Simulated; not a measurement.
Geometry relaxation of CH₃Al (charge +1)

System: CH₃Al, charge +1, multiplicity 2.
Method: wB97X-V/def2-SVP, UKS.

The geometry comes from this level: PBE0-D4/def2-TZVP. Figures and captions count atoms from 1; the log counts them from 0 in places.

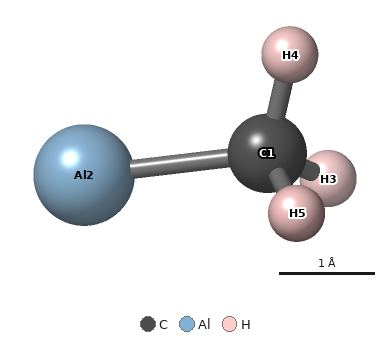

*The structure as given in the input (ball-and-stick view, seen at a tilt; atoms are numbered from 1 in the order of the input). Sticks mark near contacts.*

Input
```yaml
crystal:
  periodic: [false, false, false]
  atoms:
    - symbol: C
      position_ang: [-0.131220, -0.057510, 0.054000]
    - symbol: Al
      position_ang: [1.572690, 0.689240, -0.647230]
    - symbol: H
      position_ang: [-0.230740, -1.127460, -0.171770]
    - symbol: H
      position_ang: [-0.205100, 0.049890, 1.144270]
    - symbol: H
      position_ang: [-1.005630, 0.445840, -0.379270]
basis:
  gaussian:
    orbitals: def2-SVP
total_charge: 1
magnetization:
  spin_polarized: true
  initial_magnetization: 1
hamiltonian:
  xc: {name: wB97X-V}
relax: {}
```

Run on 1 thread of AMD EPYC (Zen 5), 176 GiB of memory available, shared host.

Launch command:
```bash
dft run job.yaml --threads 1 --pin off --max-ram 3480MiB --events-out events.jsonl --progress --plain --runs-dir runs
```

Log
```
The last accepted step is kept in runs//last_step.txt (removed where the run ends without a failure and the disk answers)
Functional definition: wB97X-V
  name "wB97X-V"
  parameter omega = 0.3/bohr
  parameter cx = 0.167
  parameter cx1 = 0.603
  parameter cx2 = 1.194
  parameter css0 = 0.556
  parameter css1 = -0.257
  parameter cos0 = 1.219
  parameter cos1 = -1.850
  parameter b = 6.0
  parameter c = 0.01
  exchange = spin_sum(e_x_unif_sr(omega)*poly(b97_u_x, 1 - cx, cx1, cx2)) + cx*exact_x_sr(omega) + exact_x_lr(omega)
  correlation = spin_sum(e_c_pw_same_spin*poly(b97_u_same, css0, css1))
      + integral(e_c_pw_opposite_spin*poly(b97_u_opposite, cos0, cos1)) + vv10(b, c)
494 factors; integrals over basis functions are off by at most 4.3e-4 eV
175 factors; integrals over basis functions are off by at most 1.3e-6 eV
mean field evaluation 1: about -7660.1961 eV, gradient 4.1e1 eV
mean field evaluation 2: about -7662.8105 eV, gradient 3.4e1 eV
mean field evaluation 4: about -7669.6477 eV, gradient 5.8e-1 eV
mean field evaluation 8: about -7669.6604 eV, gradient 6.7e-3 eV
mean field evaluation 16: about -7669.6604 eV, gradient 2.0e-5 eV
mean field -7669.66037498 eV, -281.8548200980 hartree, gradient 2.0e-5 eV, S^2 0.758676; 0 other end points of the search recorded, 0 dependent functions left out
the calculation of the forces begins
reference -7669.66037478 eV, -281.8548200905 hartree; 11, 10 occupied and 36, 37 virtual orbitals, 494 factors
relax step   1: F+E_penalty+E_count = -7669.66037498 eV  Δ(F+E_penalty+E_count) = +0.000e0 eV  max|allowed force component| = 3.581e-1 eV/Å  Δτ_max = 0.0000 Å  (27 SCF iters, accepted)
these checks for a lower state are left out or cut short: starts, cluster_reference, orbital_swaps, neighbouring_geometries, increment
494 factors; integrals over basis functions are off by at most 4.5e-4 eV
175 factors; integrals over basis functions are off by at most 1.2e-6 eV
mean field -7669.70657814 eV, -281.8565180328 hartree, gradient 2.9e-5 eV, S^2 0.758923; 0 other end points of the search recorded, 0 dependent functions left out
the calculation of the forces begins
reference -7669.70657791 eV, -281.8565180244 hartree; 11, 10 occupied and 36, 37 virtual orbitals, 494 factors
relax step   2: F+E_penalty+E_count = -7669.70657814 eV  Δ(F+E_penalty+E_count) = -4.620e-2 eV  max|allowed force component| = 1.890e-1 eV/Å  Δτ_max = 0.0481 Å  (27 SCF iters, accepted)
these checks for a lower state are left out or cut short: starts, cluster_reference, orbital_swaps, neighbouring_geometries, increment
494 factors; integrals over basis functions are off by at most 4.5e-4 eV
175 factors; integrals over basis functions are off by at most 1.2e-6 eV
mean field -7669.70830409 eV, -281.8565814601 hartree, gradient 2.6e-5 eV, S^2 0.759108; 0 other end points of the search recorded, 0 dependent functions left out
the calculation of the forces begins
reference -7669.70830384 eV, -281.8565814512 hartree; 11, 10 occupied and 36, 37 virtual orbitals, 494 factors
relax step   3: F+E_penalty+E_count = -7669.70830409 eV  Δ(F+E_penalty+E_count) = -1.726e-3 eV  max|allowed force component| = 6.063e-2 eV/Å  Δτ_max = 0.0094 Å  (26 SCF iters, accepted)
these checks for a lower state are left out or cut short: starts, cluster_reference, orbital_swaps, neighbouring_geometries, increment
494 factors; integrals over basis functions are off by at most 4.5e-4 eV
175 factors; integrals over basis functions are off by at most 1.2e-6 eV
mean field evaluation 32: about -7669.7032 eV, gradient 5.7e-2 eV
mean field -7669.70840445 eV, -281.8565851486 hartree, gradient 4.1e-5 eV, S^2 0.759180; 0 other end points of the search recorded, 0 dependent functions left out
the calculation of the forces begins
reference -7669.70840421 eV, -281.8565851396 hartree; 11, 10 occupied and 36, 37 virtual orbitals, 494 factors
relax step   4: F+E_penalty+E_count = -7669.70840445 eV  Δ(F+E_penalty+E_count) = -1.004e-4 eV  max|allowed force component| = 2.486e-2 eV/Å  Δτ_max = 0.0012 Å  (22 SCF iters, accepted)
these checks for a lower state are left out or cut short: starts, cluster_reference, orbital_swaps, neighbouring_geometries, increment
494 factors; integrals over basis functions are off by at most 4.5e-4 eV
175 factors; integrals over basis functions are off by at most 1.2e-6 eV
mean field -7669.70844038 eV, -281.8565864688 hartree, gradient 4.2e-5 eV, S^2 0.759259; 0 other end points of the search recorded, 0 dependent functions left out
the calculation of the forces begins
reference -7669.70844013 eV, -281.8565864597 hartree; 11, 10 occupied and 36, 37 virtual orbitals, 494 factors
relax step   5: F+E_penalty+E_count = -7669.70844038 eV  Δ(F+E_penalty+E_count) = -3.593e-5 eV  max|allowed force component| = 2.137e-3 eV/Å  Δτ_max = 0.0015 Å  (22 SCF iters, accepted)
```

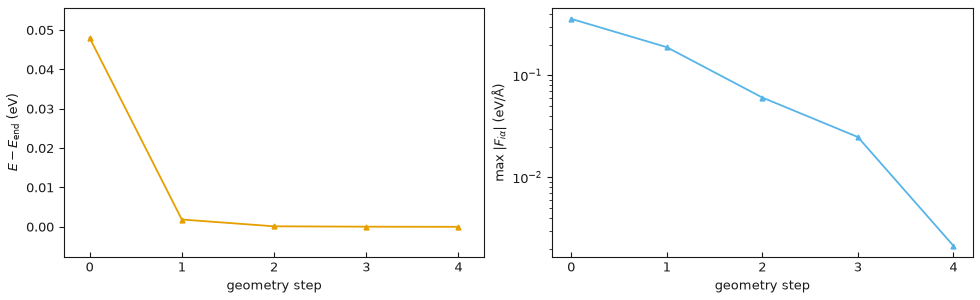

*Progress of the relaxation, step by step (the first geometry is step 0 here and step 1 in the log).*

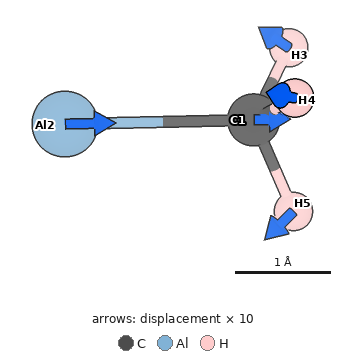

*The starting structure with the displacements as blue arrows, magnified 10 times (ball-and-stick view, seen at a tilt). The two geometries are laid on each other by the best rigid fit.*

The largest move after the best rigid fit is that of Al2, 0.055 Å. Largest moves by element: Al 0.055 Å, H 0.045 Å, C 0.040 Å. Among the contacts that change: C1–Al2 1.988 → 1.973 Å, C1–H3 1.098 → 1.103 Å. Among the angles that change: H3–C1–H4 107.1° → 111.2°, Al2–C1–H3 111.8° → 107.7°. Over 4 geometry steps the energy falls by 0.048 eV. The largest force component goes from 0.36 to 0.0021 eV/Å. (Atoms are counted from 1 in the order of the input.)

```
494 factors; integrals over basis functions are off by at most 4.5e-4 eV
175 factors; integrals over basis functions are off by at most 1.2e-6 eV
mean field -7669.70844038 eV, -281.8565864688 hartree, gradient 4.2e-5 eV, S^2 0.759259; 1 other end points of the search recorded, 0 dependent functions left out
the calculation of the forces begins
reference -7669.70844013 eV, -281.8565864597 hartree; 11, 10 occupied and 36, 37 virtual orbitals, 494 factors
Total energy: -7669.70844013 eV, -281.8565864597 hartree
Atom 0 at    -0.165734    -0.072630     0.068206 Å, force     0.000588     0.000257    -0.000242 eV/Å
Atom 1 at     1.525383     0.668501    -0.627763 Å, force     0.002137     0.000936    -0.000880 eV/Å
Atom 2 at    -0.195707    -1.143965    -0.194468 Å, force    -0.000596    -0.001540    -0.000087 eV/Å
Atom 3 at    -0.169282     0.069927     1.162427 Å, force    -0.000565    -0.000073     0.001554 eV/Å
Atom 4 at    -0.994660     0.478167    -0.408402 Å, force    -0.001563     0.000420    -0.000345 eV/Å
Dipole moment:     0.401706     0.176047    -0.165320 e Å
```

Trajectory as extended XYZ (Å, eV, eV/Å), 5 frames, from step=1 to step=5
```
5
Properties=species:S:1:pos:R:3:forces:R:3 step=1 energy=-7669.66038
C    -0.1312   -0.0575    0.0540   -0.2947  -0.1290   0.1213
Al    1.5727    0.6892   -0.6472   -0.3581  -0.1570   0.1474
H    -0.2307   -1.1275   -0.1718    0.3082  -0.2372  -0.2236
H    -0.2051    0.0499    1.1443    0.3175   0.1898   0.2536
H    -1.0056    0.4458   -0.3793    0.0272   0.3333  -0.2988
5
Properties=species:S:1:pos:R:3:forces:R:3 step=2 energy=-7669.70658
C    -0.1561   -0.0684    0.0642   -0.1890  -0.0828   0.0778
Al    1.5314    0.6712   -0.6302   -0.0117  -0.0051   0.0048
H    -0.2019   -1.1428   -0.1909    0.0624   0.0457  -0.0209
H    -0.1755    0.0666    1.1610    0.0619   0.0246  -0.0445
H    -0.9979    0.4734   -0.4041    0.0763   0.0175  -0.0172
5
Properties=species:S:1:pos:R:3:forces:R:3 step=3 energy=-7669.70830
C    -0.1638   -0.0718    0.0674   -0.0606  -0.0266   0.0250
Al    1.5233    0.6676   -0.6269    0.0387   0.0169  -0.0159
H    -0.1956   -1.1440   -0.1945    0.0026   0.0205   0.0040
H    -0.1692    0.0700    1.1625    0.0021  -0.0017  -0.0209
H    -0.9947    0.4782   -0.4085    0.0173  -0.0092   0.0079
5
Properties=species:S:1:pos:R:3:forces:R:3 step=4 energy=-7669.70840
C    -0.1649   -0.0722    0.0678   -0.0249  -0.0109   0.0102
Al    1.5241    0.6679   -0.6272    0.0227   0.0100  -0.0093
H    -0.1956   -1.1438   -0.1945    0.0001   0.0025   0.0006
H    -0.1692    0.0700    1.1623    0.0000  -0.0003  -0.0026
H    -0.9945    0.4782   -0.4084    0.0020  -0.0013   0.0011
5
Properties=species:S:1:pos:R:3:forces:R:3 step=5 energy=-7669.70844
C    -0.1657   -0.0726    0.0682    0.0006   0.0003  -0.0002
Al    1.5254    0.6685   -0.6278    0.0021   0.0009  -0.0009
H    -0.1957   -1.1440   -0.1945   -0.0006  -0.0015  -0.0001
H    -0.1693    0.0699    1.1624   -0.0006  -0.0001   0.0016
H    -0.9947    0.4782   -0.4084   -0.0016   0.0004  -0.0003
```

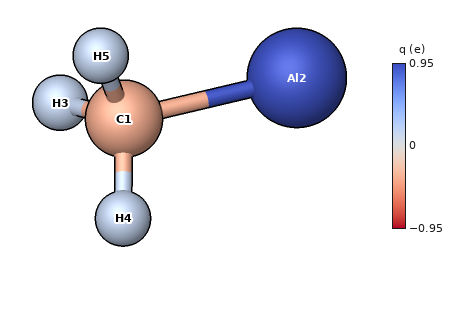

*Mulliken charges, as the colour of each atom (ball-and-stick view, seen at a tilt; atoms are numbered from 1 in the order of the input).*

By element: C −0.36, Al +0.91 and H +0.15 e.

Summary

| quantity | value |
| --- | --- |
| outcome | converged |
| total energy | −281.856586 hartree |
| basis functions | 47 |
| largest force | 0.002 eV/Å |
| ⟨S²⟩ | 0.759 |
| SCF solution under orbital rotations | stable |
| wall time | 13 s |
| peak memory | 0.19 GiB |
